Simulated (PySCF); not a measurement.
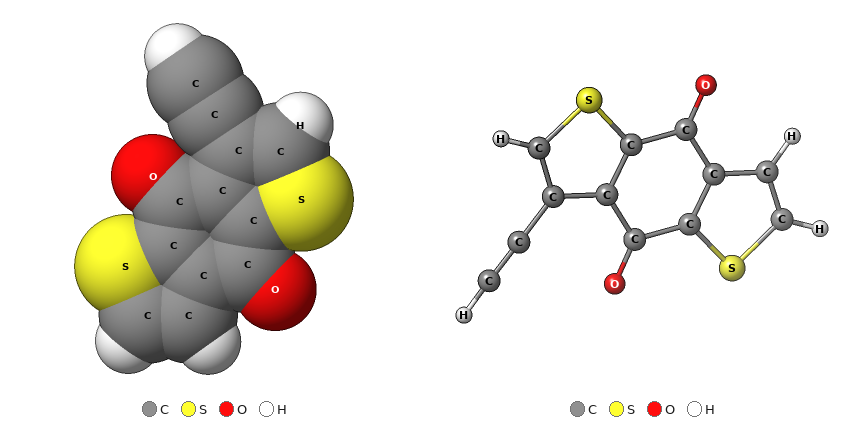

The same structure drawn twice, from different directions.

The geometry was computed by an optimisation with GFN2-xTB. No frequency run is at hand to confirm it as a minimum.

Describe the molecule.

The molecule is C₁₂H₄O₂S₂. SMILES: `C#Cc1csc2c1C(=O)c1sccc1C2=O`. Independent rings (smallest set): 2 of 5 members, 1 of 6 members, 2 of them aromatic. Among its groups: ketone, alkyne. The point group is Cs. All atoms lie on one plane. Coordination: 2 C linear; 10 C trigonal planar; 2 S bent.

Run time: the run behind this (20 atoms in its input) took 3.7 min (wall time) on one thread of Arm Neoverse N1, with a peak memory of 0.67 GiB. The host was shared, so the time is rough.
